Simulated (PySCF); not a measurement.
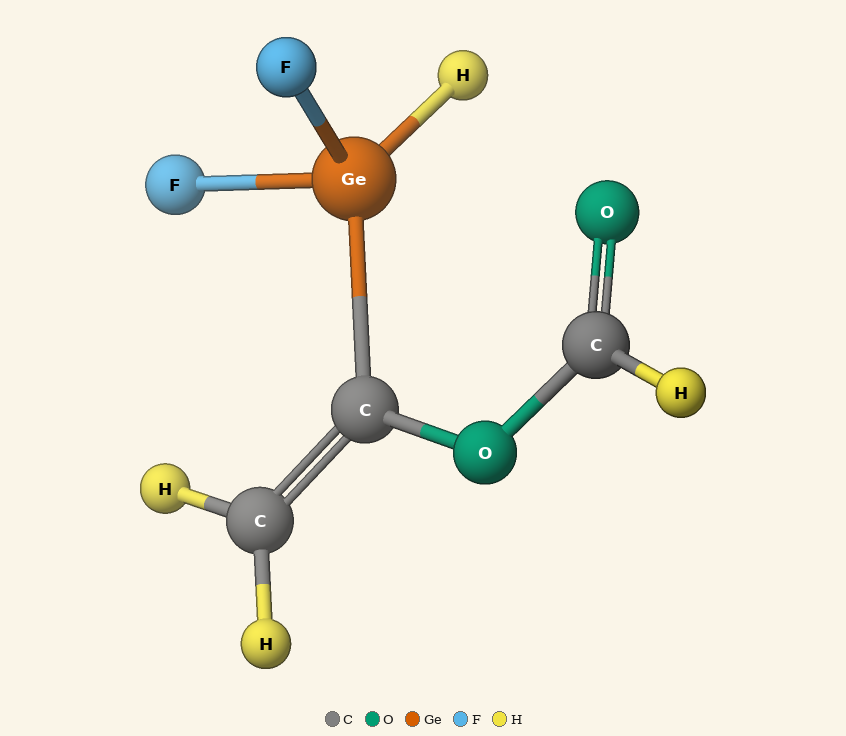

The computed structure is the end point of a GFN2-xTB optimisation. No frequency run is at hand to confirm it as a minimum. Level of theory: PBE0/def2-SVPD, gas phase (PySCF 2.14.0). Excitations: vertical, linear response.

Computed properties:

The species is C3H4F2GeO2 (`C=[C](OC=O)[GeH]([F])[F]`).
- dipole moment: 4.70 D
- HOMO energy (Kohn–Sham orbital): −8.45 eV
- LUMO energy (Kohn–Sham orbital): −1.74 eV
- HOMO–LUMO gap: 6.71 eV
- mean static polarisability: 70.3 bohr³
- lowest vertical singlet excitation: 5.95 eV
- its oscillator strength: 0.036
- brightest of the 8 lowest singlets: 6.08 eV
- its oscillator strength: 0.21

The geometry is semi-empirical. Around Ge such bond lengths and angles can be off by a tenth of an ångström or more and by several degrees, and values that hang on the shape move with them.

The TDDFT PBE0/def2-SVPD run behind this (12 atoms in its input) took 85 s on one thread of Arm Neoverse N1, with a peak memory of 0.84 GiB. The host was shared with other jobs, which can slow a run.
